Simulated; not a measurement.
**Molecular dynamics, with input and output: C₂H₁₀OSi (part 1 of 6)**

C₂H₁₀OSi, computed with UKS B3LYP-D4/6-31G*.

It belongs to a series of runs on one base structure; here: dynamics from the highest image of the converged band. Figures and captions count atoms from 1; the log counts them from 0 in places.

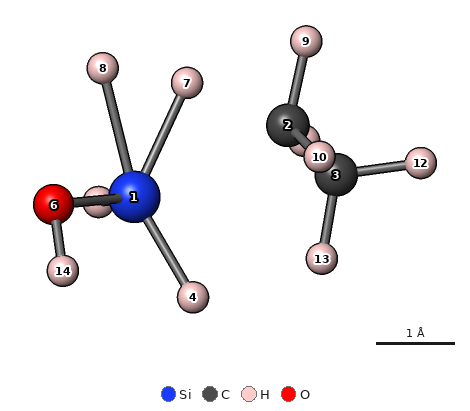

The starting structure (ball-and-stick view, seen at a tilt; atoms are numbered from 1 in the order of the input).

The input
```yaml
crystal:
  periodic: [false, false, false]
  atoms:
    - { symbol: Si, position_ang: [-0.696756, 0.472512, 0.902122] }
    - { symbol: C, position_ang: [0.623896, -0.718449, -0.366835] }
    - { symbol: C, position_ang: [0.788207, 0.111682, -1.641898] }
    - { symbol: H, position_ang: [-1.739778, 0.238011, -0.169306] }
    - { symbol: H, position_ang: [-0.219002, 1.857326, 0.683356] }
    - { symbol: O, position_ang: [-1.616541, 0.020641, 2.226138] }
    - { symbol: H, position_ang: [0.744425, -0.256551, 0.961391] }
    - { symbol: H, position_ang: [0.611646, 0.1984, 1.960188] }
    - { symbol: H, position_ang: [1.595155, -1.162412, -0.086327] }
    - { symbol: H, position_ang: [-0.056045, -1.56898, -0.494556] }
    - { symbol: H, position_ang: [1.48522, 0.942016, -1.487118] }
    - { symbol: H, position_ang: [1.177506, -0.498226, -2.466613] }
    - { symbol: H, position_ang: [-0.170316, 0.532314, -1.965746] }
    - { symbol: H, position_ang: [-2.527816, -0.168184, 1.945204] }
magnetization:
  spin_polarized: true
basis:
  gaussian: { orbitals: "6-31G*" }
hamiltonian:
  xc: b3lyp
  dispersion: d4
md:
  timestep: 0.5
  n_steps: 200
  ensemble: nve
  temperature: 300.0
  initial_velocities: maxwell_boltzmann
  seed: 8884
```

Launched with:
```bash
dft run input.yaml --threads 2 --pin off --max-ram 3072MiB --backend cpu --events-out ev --progress --plain --runs-dir out
```

What the program printed
```
Engine: dft, x86_64-unknown-linux-gnu
Functional definition: B3LYP
  parameter a0 = 0.2
  parameter ax = 0.72
  parameter ac = 0.81
  exchange = (1 - a0 - ax)*slater_x + ax*b88_x + a0*exact_x
  correlation = (1 - ac)*vwn_rpa_c + ac*lyp_c
982 factors; integrals over basis functions are off by at most 5.6e-4 eV
mean field evaluation 1: about -12150.6760 eV, gradient 4.6e1 eV
mean field evaluation 2: about -12138.3071 eV, gradient 7.1e1 eV
mean field evaluation 4: about -12159.2422 eV, gradient 3.6e0 eV
mean field evaluation 8: about -12159.3169 eV, gradient 3.6e-2 eV
mean field -12159.31691533 eV, -446.8466547574 hartree, gradient 7.2e-5 eV, S^2 0.000000; 0 other end points of the search recorded, 0 dependent functions left out
the calculation of the forces begins
reference -12159.31714241 eV, -446.8466631023 hartree; 22, 22 occupied and 62, 62 virtual orbitals, 982 factors
md step     0: t =     0.00 fs  T =   300.0 K  F+E_penalty+E_count = -12159.71358654 eV  E_kin = 0.465336 eV  conserved = -12159.24825054 eV  (26 SCF iters)
these checks for a lower state are left out or cut short: starts, cluster_reference, orbital_swaps, neighbouring_geometries, increment
982 factors; integrals over basis functions are off by at most 5.7e-4 eV
mean field evaluation 16: about -12159.2860 eV, gradient 7.3e-1 eV
mean field -12159.30407368 eV, -446.8461828356 hartree, gradient 6.2e-5 eV, S^2 0.000000; 0 other end points of the search recorded, 0 dependent functions left out
the calculation of the forces begins
reference -12159.30430041 eV, -446.8461911678 hartree; 22, 22 occupied and 62, 62 virtual orbitals, 982 factors
md step     1: t =     0.50 fs  T =   291.9 K  F+E_penalty+E_count = -12159.70096701 eV  E_kin = 0.452826 eV  conserved = -12159.24814109 eV  (27 SCF iters, 3 dispersion substeps)
[... from here on the SCF iterations and repeated set-up lines of each step are left out, up to the last step ...]
md step     2: t =     1.00 fs  T =   269.4 K  F+E_penalty+E_count = -12159.66543786 eV  E_kin = 0.417820 eV  conserved = -12159.24761740 eV  (28 SCF iters, 3 dispersion substeps)
md step     3: t =     1.50 fs  T =   237.7 K  F+E_penalty+E_count = -12159.61552583 eV  E_kin = 0.368703 eV  conserved = -12159.24682271 eV  (27 SCF iters, 3 dispersion substeps)
md step     4: t =     2.00 fs  T =   204.8 K  F+E_penalty+E_count = -12159.56373769 eV  E_kin = 0.317663 eV  conserved = -12159.24607458 eV  (25 SCF iters, 3 dispersion substeps)
md step     5: t =     2.50 fs  T =   177.9 K  F+E_penalty+E_count = -12159.52169395 eV  E_kin = 0.275987 eV  conserved = -12159.24570667 eV  (25 SCF iters, 3 dispersion substeps)
md step     6: t =     3.00 fs  T =   160.7 K  F+E_penalty+E_count = -12159.49514968 eV  E_kin = 0.249308 eV  conserved = -12159.24584132 eV  (25 SCF iters, 3 dispersion substeps)
md step     7: t =     3.50 fs  T =   152.1 K  F+E_penalty+E_count = -12159.48217316 eV  E_kin = 0.235870 eV  conserved = -12159.24630336 eV  (25 SCF iters, 3 dispersion substeps)
md step     8: t =     4.00 fs  T =   147.6 K  F+E_penalty+E_count = -12159.47569429 eV  E_kin = 0.228926 eV  conserved = -12159.24676839 eV  (25 SCF iters, 3 dispersion substeps)
md step     9: t =     4.50 fs  T =   142.7 K  F+E_penalty+E_count = -12159.46834819 eV  E_kin = 0.221363 eV  conserved = -12159.24698514 eV  (27 SCF iters, 3 dispersion substeps)
md step    10: t =     5.00 fs  T =   135.1 K  F+E_penalty+E_count = -12159.45638615 eV  E_kin = 0.209503 eV  conserved = -12159.24688325 eV  (27 SCF iters, 3 dispersion substeps)
md step    11: t =     5.50 fs  T =   125.3 K  F+E_penalty+E_count = -12159.44094668 eV  E_kin = 0.194404 eV  conserved = -12159.24654299 eV  (27 SCF iters, 3 dispersion substeps)
md step    12: t =     6.00 fs  T =   116.6 K  F+E_penalty+E_count = -12159.42698381 eV  E_kin = 0.180870 eV  conserved = -12159.24611336 eV  (27 SCF iters, 3 dispersion substeps)
md step    13: t =     6.50 fs  T =   113.0 K  F+E_penalty+E_count = -12159.42103382 eV  E_kin = 0.175292 eV  conserved = -12159.24574183 eV  (28 SCF iters, 3 dispersion substeps)
md step    14: t =     7.00 fs  T =   118.2 K  F+E_penalty+E_count = -12159.42892082 eV  E_kin = 0.183389 eV  conserved = -12159.24553180 eV  (28 SCF iters, 3 dispersion substeps)
md step    15: t =     7.50 fs  T =   134.5 K  F+E_penalty+E_count = -12159.45410695 eV  E_kin = 0.208578 eV  conserved = -12159.24552848 eV  (27 SCF iters, 3 dispersion substeps)
md step    16: t =     8.00 fs  T =   162.0 K  F+E_penalty+E_count = -12159.49694177 eV  E_kin = 0.251209 eV  conserved = -12159.24573324 eV  (27 SCF iters, 3 dispersion substeps)
md step    17: t =     8.50 fs  T =   198.9 K  F+E_penalty+E_count = -12159.55462213 eV  E_kin = 0.308489 eV  conserved = -12159.24613302 eV  (27 SCF iters, 3 dispersion substeps)
md step    18: t =     9.00 fs  T =   241.6 K  F+E_penalty+E_count = -12159.62144707 eV  E_kin = 0.374733 eV  conserved = -12159.24671438 eV  (26 SCF iters, 3 dispersion substeps)
md step    19: t =     9.50 fs  T =   284.8 K  F+E_penalty+E_count = -12159.68915670 eV  E_kin = 0.441716 eV  conserved = -12159.24744117 eV  (28 SCF iters, 3 dispersion substeps)
md step    20: t =    10.00 fs  T =   322.0 K  F+E_penalty+E_count = -12159.74766882 eV  E_kin = 0.499469 eV  conserved = -12159.24819977 eV  (26 SCF iters, 3 dispersion substeps)
md step    21: t =    10.50 fs  T =   347.0 K  F+E_penalty+E_count = -12159.78696369 eV  E_kin = 0.538209 eV  conserved = -12159.24875495 eV  (26 SCF iters, 3 dispersion substeps)
md step    22: t =    11.00 fs  T =   355.8 K  F+E_penalty+E_count = -12159.80066446 eV  E_kin = 0.551877 eV  conserved = -12159.24878748 eV  (26 SCF iters, 3 dispersion substeps)
md step    23: t =    11.50 fs  T =   349.8 K  F+E_penalty+E_count = -12159.79059842 eV  E_kin = 0.542520 eV  conserved = -12159.24807847 eV  (27 SCF iters, 3 dispersion substeps)
md step    24: t =    12.00 fs  T =   337.0 K  F+E_penalty+E_count = -12159.76956209 eV  E_kin = 0.522780 eV  conserved = -12159.24678219 eV  (27 SCF iters, 3 dispersion substeps)
md step    25: t =    12.50 fs  T =   330.7 K  F+E_penalty+E_count = -12159.75847520 eV  E_kin = 0.512945 eV  conserved = -12159.24553019 eV  (27 SCF iters, 3 dispersion substeps)
md step    26: t =    13.00 fs  T =   342.8 K  F+E_penalty+E_count = -12159.77678429 eV  E_kin = 0.531686 eV  conserved = -12159.24509873 eV  (27 SCF iters, 3 dispersion substeps)
md step    27: t =    13.50 fs  T =   377.3 K  F+E_penalty+E_count = -12159.83111871 eV  E_kin = 0.585313 eV  conserved = -12159.24580590 eV  (27 SCF iters, 3 dispersion substeps)
md step    28: t =    14.00 fs  T =   427.8 K  F+E_penalty+E_count = -12159.91075160 eV  E_kin = 0.663523 eV  conserved = -12159.24722854 eV  (27 SCF iters, 3 dispersion substeps)
md step    29: t =    14.50 fs  T =   480.4 K  F+E_penalty+E_count = -12159.99378059 eV  E_kin = 0.745221 eV  conserved = -12159.24855930 eV  (27 SCF iters, 3 dispersion substeps)
md step    30: t =    15.00 fs  T =   522.1 K  F+E_penalty+E_count = -12160.05906864 eV  E_kin = 0.809869 eV  conserved = -12159.24919978 eV  (27 SCF iters, 3 dispersion substeps)
md step    31: t =    15.50 fs  T =   545.7 K  F+E_penalty+E_count = -12160.09546605 eV  E_kin = 0.846427 eV  conserved = -12159.24903904 eV  (27 SCF iters, 3 dispersion substeps)
md step    32: t =    16.00 fs  T =   551.6 K  F+E_penalty+E_count = -12160.10399826 eV  E_kin = 0.855671 eV  conserved = -12159.24832700 eV  (27 SCF iters, 3 dispersion substeps)
md step    33: t =    16.50 fs  T =   546.1 K  F+E_penalty+E_count = -12160.09452787 eV  E_kin = 0.847124 eV  conserved = -12159.24740406 eV  (27 SCF iters, 3 dispersion substeps)
md step    34: t =    17.00 fs  T =   537.8 K  F+E_penalty+E_count = -12160.08071798 eV  E_kin = 0.834190 eV  conserved = -12159.24652752 eV  (27 SCF iters, 3 dispersion substeps)
md step    35: t =    17.50 fs  T =   535.2 K  F+E_penalty+E_count = -12160.07598963 eV  E_kin = 0.830154 eV  conserved = -12159.24583518 eV  (27 SCF iters, 3 dispersion substeps)
md step    36: t =    18.00 fs  T =   545.3 K  F+E_penalty+E_count = -12160.09117664 eV  E_kin = 0.845789 eV  conserved = -12159.24538742 eV  (27 SCF iters, 3 dispersion substeps)
md step    37: t =    18.50 fs  T =   572.6 K  F+E_penalty+E_count = -12160.13338325 eV  E_kin = 0.888169 eV  conserved = -12159.24521431 eV  (27 SCF iters, 3 dispersion substeps)
md step    38: t =    19.00 fs  T =   618.9 K  F+E_penalty+E_count = -12160.20537113 eV  E_kin = 0.960028 eV  conserved = -12159.24534293 eV  (27 SCF iters, 3 dispersion substeps)
md step    39: t =    19.50 fs  T =   682.9 K  F+E_penalty+E_count = -12160.30508885 eV  E_kin = 1.059292 eV  conserved = -12159.24579711 eV  (27 SCF iters, 3 dispersion substeps)
md step    40: t =    20.00 fs  T =   759.9 K  F+E_penalty+E_count = -12160.42533195 eV  E_kin = 1.178751 eV  conserved = -12159.24658131 eV  (27 SCF iters, 3 dispersion substeps)
md step    41: t =    20.50 fs  T =   842.1 K  F+E_penalty+E_count = -12160.55380804 eV  E_kin = 1.306164 eV  conserved = -12159.24764429 eV  (27 SCF iters, 3 dispersion substeps)
md step    42: t =    21.00 fs  T =   918.9 K  F+E_penalty+E_count = -12160.67415294 eV  E_kin = 1.425321 eV  conserved = -12159.24883208 eV  (26 SCF iters, 3 dispersion substeps)
md step    43: t =    21.50 fs  T =   979.1 K  F+E_penalty+E_count = -12160.76859874 eV  E_kin = 1.518756 eV  conserved = -12159.24984227 eV  (26 SCF iters, 3 dispersion substeps)
md step    44: t =    22.00 fs  T =  1013.8 K  F+E_penalty+E_count = -12160.82283080 eV  E_kin = 1.572586 eV  conserved = -12159.25024470 eV  (26 SCF iters, 3 dispersion substeps)
md step    45: t =    22.50 fs  T =  1020.5 K  F+E_penalty+E_count = -12160.83253265 eV  E_kin = 1.582893 eV  conserved = -12159.24963991 eV  (26 SCF iters, 3 dispersion substeps)
md step    46: t =    23.00 fs  T =  1006.4 K  F+E_penalty+E_count = -12160.80900227 eV  E_kin = 1.561015 eV  conserved = -12159.24798723 eV  (26 SCF iters, 3 dispersion substeps)
md step    47: t =    23.50 fs  T =   988.4 K  F+E_penalty+E_count = -12160.77901448 eV  E_kin = 1.533116 eV  conserved = -12159.24589871 eV  (27 SCF iters, 3 dispersion substeps)
md step    48: t =    24.00 fs  T =   986.8 K  F+E_penalty+E_count = -12160.77505854 eV  E_kin = 1.530577 eV  conserved = -12159.24448166 eV  (26 SCF iters, 3 dispersion substeps)
md step    49: t =    24.50 fs  T =  1014.9 K  F+E_penalty+E_count = -12160.81879734 eV  E_kin = 1.574216 eV  conserved = -12159.24458159 eV  (26 SCF iters, 3 dispersion substeps)
md step    50: t =    25.00 fs  T =  1071.9 K  F+E_penalty+E_count = -12160.90875837 eV  E_kin = 1.662700 eV  conserved = -12159.24605799 eV  (28 SCF iters, 3 dispersion substeps)
md step    51: t =    25.50 fs  T =  1144.0 K  F+E_penalty+E_count = -12161.02234612 eV  E_kin = 1.774421 eV  conserved = -12159.24792465 eV  (26 SCF iters, 3 dispersion substeps)
md step    52: t =    26.00 fs  T =  1212.7 K  F+E_penalty+E_count = -12161.13024854 eV  E_kin = 1.881064 eV  conserved = -12159.24918471 eV  (28 SCF iters, 3 dispersion substeps)
md step    53: t =    26.50 fs  T =  1264.9 K  F+E_penalty+E_count = -12161.21153079 eV  E_kin = 1.962089 eV  conserved = -12159.24944166 eV  (27 SCF iters, 3 dispersion substeps)
md step    54: t =    27.00 fs  T =  1296.8 K  F+E_penalty+E_count = -12161.26032054 eV  E_kin = 2.011445 eV  conserved = -12159.24887561 eV  (28 SCF iters, 3 dispersion substeps)
md step    55: t =    27.50 fs  T =  1312.5 K  F+E_penalty+E_count = -12161.28379829 eV  E_kin = 2.035897 eV  conserved = -12159.24790176 eV  (27 SCF iters, 3 dispersion substeps)
md step    56: t =    28.00 fs  T =  1321.2 K  F+E_penalty+E_count = -12161.29617829 eV  E_kin = 2.049282 eV  conserved = -12159.24689633 eV  (27 SCF iters, 3 dispersion substeps)
md step    57: t =    28.50 fs  T =  1332.4 K  F+E_penalty+E_count = -12161.31284467 eV  E_kin = 2.066746 eV  conserved = -12159.24609832 eV  (27 SCF iters, 3 dispersion substeps)
md step    58: t =    29.00 fs  T =  1354.3 K  F+E_penalty+E_count = -12161.34637616 eV  E_kin = 2.100753 eV  conserved = -12159.24562334 eV  (26 SCF iters, 3 dispersion substeps)
md step    59: t =    29.50 fs  T =  1391.9 K  F+E_penalty+E_count = -12161.40445820 eV  E_kin = 2.158948 eV  conserved = -12159.24551013 eV  (26 SCF iters, 3 dispersion substeps)
md step    60: t =    30.00 fs  T =  1446.3 K  F+E_penalty+E_count = -12161.48906981 eV  E_kin = 2.243309 eV  conserved = -12159.24576122 eV  (26 SCF iters, 3 dispersion substeps)
md step    61: t =    30.50 fs  T =  1515.0 K  F+E_penalty+E_count = -12161.59637338 eV  E_kin = 2.350015 eV  conserved = -12159.24635829 eV  (28 SCF iters, 3 dispersion substeps)
md step    62: t =    31.00 fs  T =  1592.3 K  F+E_penalty+E_count = -12161.71705526 eV  E_kin = 2.469801 eV  conserved = -12159.24725407 eV  (26 SCF iters, 3 dispersion substeps)
md step    63: t =    31.50 fs  T =  1669.0 K  F+E_penalty+E_count = -12161.83722985 eV  E_kin = 2.588887 eV  conserved = -12159.24834316 eV  (26 SCF iters, 3 dispersion substeps)
md step    64: t =    32.00 fs  T =  1734.8 K  F+E_penalty+E_count = -12161.94033189 eV  E_kin = 2.690912 eV  conserved = -12159.24941961 eV  (26 SCF iters, 3 dispersion substeps)
md step    65: t =    32.50 fs  T =  1779.6 K  F+E_penalty+E_count = -12162.01055862 eV  E_kin = 2.760409 eV  conserved = -12159.25015009 eV  (26 SCF iters, 3 dispersion substeps)
md step    66: t =    33.00 fs  T =  1797.4 K  F+E_penalty+E_count = -12162.03809762 eV  E_kin = 2.787967 eV  conserved = -12159.25013025 eV  (26 SCF iters, 3 dispersion substeps)
md step    67: t =    33.50 fs  T =  1789.6 K  F+E_penalty+E_count = -12162.02505363 eV  E_kin = 2.775945 eV  conserved = -12159.24910906 eV  (26 SCF iters, 3 dispersion substeps)
md step    68: t =    34.00 fs  T =  1767.3 K  F+E_penalty+E_count = -12161.98862343 eV  E_kin = 2.741289 eV  conserved = -12159.24733412 eV  (26 SCF iters, 3 dispersion substeps)
md step    69: t =    34.50 fs  T =  1747.7 K  F+E_penalty+E_count = -12161.95664209 eV  E_kin = 2.710944 eV  conserved = -12159.24569827 eV  (26 SCF iters, 3 dispersion substeps)
md step    70: t =    35.00 fs  T =  1746.3 K  F+E_penalty+E_count = -12161.95403862 eV  E_kin = 2.708790 eV  conserved = -12159.24524869 eV  (26 SCF iters, 3 dispersion substeps)
md step    71: t =    35.50 fs  T =  1767.4 K  F+E_penalty+E_count = -12161.98766173 eV  E_kin = 2.741374 eV  conserved = -12159.24628773 eV  (25 SCF iters, 3 dispersion substeps)
md step    72: t =    36.00 fs  T =  1801.2 K  F+E_penalty+E_count = -12162.04200448 eV  E_kin = 2.793938 eV  conserved = -12159.24806662 eV  (26 SCF iters, 3 dispersion substeps)
md step    73: t =    36.50 fs  T =  1831.2 K  F+E_penalty+E_count = -12162.08995998 eV  E_kin = 2.840480 eV  conserved = -12159.24947959 eV  (27 SCF iters, 3 dispersion substeps)
md step    74: t =    37.00 fs  T =  1843.3 K  F+E_penalty+E_count = -12162.10905353 eV  E_kin = 2.859138 eV  conserved = -12159.24991538 eV  (26 SCF iters, 3 dispersion substeps)
md step    75: t =    37.50 fs  T =  1832.0 K  F+E_penalty+E_count = -12162.09106637 eV  E_kin = 2.841623 eV  conserved = -12159.24944315 eV  (27 SCF iters, 3 dispersion substeps)
md step    76: t =    38.00 fs  T =  1800.8 K  F+E_penalty+E_count = -12162.04175345 eV  E_kin = 2.793273 eV  conserved = -12159.24848058 eV  (27 SCF iters, 3 dispersion substeps)
md step    77: t =    38.50 fs  T =  1758.4 K  F+E_penalty+E_count = -12161.97499023 eV  E_kin = 2.727554 eV  conserved = -12159.24743666 eV  (25 SCF iters, 3 dispersion substeps)
md step    78: t =    39.00 fs  T =  1714.9 K  F+E_penalty+E_count = -12161.90657169 eV  E_kin = 2.660013 eV  conserved = -12159.24655858 eV  (27 SCF iters, 3 dispersion substeps)
md step    79: t =    39.50 fs  T =  1678.9 K  F+E_penalty+E_count = -12161.85018414 eV  E_kin = 2.604244 eV  conserved = -12159.24594048 eV  (27 SCF iters, 3 dispersion substeps)
md step    80: t =    40.00 fs  T =  1656.9 K  F+E_penalty+E_count = -12161.81565687 eV  E_kin = 2.570063 eV  conserved = -12159.24559342 eV  (28 SCF iters, 3 dispersion substeps)
md step    81: t =    40.50 fs  T =  1652.4 K  F+E_penalty+E_count = -12161.80856792 eV  E_kin = 2.563057 eV  conserved = -12159.24551055 eV  (27 SCF iters, 3 dispersion substeps)
md step    82: t =    41.00 fs  T =  1666.2 K  F+E_penalty+E_count = -12161.83021287 eV  E_kin = 2.584503 eV  conserved = -12159.24570948 eV  (28 SCF iters, 3 dispersion substeps)
md step    83: t =    41.50 fs  T =  1696.2 K  F+E_penalty+E_count = -12161.87731457 eV  E_kin = 2.631084 eV  conserved = -12159.24623079 eV  (28 SCF iters, 3 dispersion substeps)
md step    84: t =    42.00 fs  T =  1737.1 K  F+E_penalty+E_count = -12161.94149492 eV  E_kin = 2.694401 eV  conserved = -12159.24709391 eV  (26 SCF iters, 3 dispersion substeps)
md step    85: t =    42.50 fs  T =  1780.0 K  F+E_penalty+E_count = -12162.00921172 eV  E_kin = 2.760995 eV  conserved = -12159.24821694 eV  (27 SCF iters, 3 dispersion substeps)
md step    86: t =    43.00 fs  T =  1814.2 K  F+E_penalty+E_count = -12162.06331692 eV  E_kin = 2.813967 eV  conserved = -12159.24934979 eV  (27 SCF iters, 3 dispersion substeps)
md step    87: t =    43.50 fs  T =  1829.1 K  F+E_penalty+E_count = -12162.08717290 eV  E_kin = 2.837102 eV  conserved = -12159.25007068 eV  (27 SCF iters, 3 dispersion substeps)
md step    88: t =    44.00 fs  T =  1818.9 K  F+E_penalty+E_count = -12162.07119904 eV  E_kin = 2.821290 eV  conserved = -12159.24990907 eV  (26 SCF iters, 3 dispersion substeps)
md step    89: t =    44.50 fs  T =  1786.5 K  F+E_penalty+E_count = -12162.01975547 eV  E_kin = 2.771120 eV  conserved = -12159.24863590 eV  (27 SCF iters, 3 dispersion substeps)
md step    90: t =    45.00 fs  T =  1745.4 K  F+E_penalty+E_count = -12161.95394841 eV  E_kin = 2.707338 eV  conserved = -12159.24661078 eV  (27 SCF iters, 3 dispersion substeps)
md step    91: t =    45.50 fs  T =  1715.3 K  F+E_penalty+E_count = -12161.90552571 eV  E_kin = 2.660697 eV  conserved = -12159.24482885 eV  (26 SCF iters, 3 dispersion substeps)
md step    92: t =    46.00 fs  T =  1713.2 K  F+E_penalty+E_count = -12161.90176367 eV  E_kin = 2.657422 eV  conserved = -12159.24434147 eV  (27 SCF iters, 3 dispersion substeps)
md step    93: t =    46.50 fs  T =  1743.7 K  F+E_penalty+E_count = -12161.95007276 eV  E_kin = 2.704685 eV  conserved = -12159.24538733 eV  (27 SCF iters, 3 dispersion substeps)
md step    94: t =    47.00 fs  T =  1797.0 K  F+E_penalty+E_count = -12162.03450104 eV  E_kin = 2.787305 eV  conserved = -12159.24719640 eV  (27 SCF iters, 3 dispersion substeps)
md step    95: t =    47.50 fs  T =  1855.5 K  F+E_penalty+E_count = -12162.12682900 eV  E_kin = 2.878113 eV  conserved = -12159.24871647 eV  (27 SCF iters, 3 dispersion substeps)
md step    96: t =    48.00 fs  T =  1903.7 K  F+E_penalty+E_count = -12162.20223245 eV  E_kin = 2.952853 eV  conserved = -12159.24937902 eV  (27 SCF iters, 3 dispersion substeps)
md step    97: t =    48.50 fs  T =  1933.6 K  F+E_penalty+E_count = -12162.24844473 eV  E_kin = 2.999225 eV  conserved = -12159.24921942 eV  (26 SCF iters, 3 dispersion substeps)
md step    98: t =    49.00 fs  T =  1945.4 K  F+E_penalty+E_count = -12162.26603621 eV  E_kin = 3.017476 eV  conserved = -12159.24856008 eV  (27 SCF iters, 3 dispersion substeps)
md step    99: t =    49.50 fs  T =  1944.6 K  F+E_penalty+E_count = -12162.26395819 eV  E_kin = 3.016238 eV  conserved = -12159.24772007 eV  (27 SCF iters, 3 dispersion substeps)
md step   100: t =    50.00 fs  T =  1939.1 K  F+E_penalty+E_count = -12162.25464650 eV  E_kin = 3.007728 eV  conserved = -12159.24691857 eV  (27 SCF iters, 3 dispersion substeps)
md step   101: t =    50.50 fs  T =  1936.7 K  F+E_penalty+E_count = -12162.25039733 eV  E_kin = 3.004103 eV  conserved = -12159.24629419 eV  (27 SCF iters, 3 dispersion substeps)
md step   102: t =    51.00 fs  T =  1943.8 K  F+E_penalty+E_count = -12162.26094521 eV  E_kin = 3.015004 eV  conserved = -12159.24594083 eV  (27 SCF iters, 3 dispersion substeps)
md step   103: t =    51.50 fs  T =  1963.7 K  F+E_penalty+E_count = -12162.29181672 eV  E_kin = 3.045899 eV  conserved = -12159.24591787 eV  (27 SCF iters, 3 dispersion substeps)
```

Run time: the B3LYP-D4/6-31G* dynamics run behind this (14 atoms in its input) needed 3.7 min of wall time on 2 threads of AMD EPYC 9B45 (Zen 5), with a peak memory of 0.27 GiB. The host was shared, and the program was a development build.
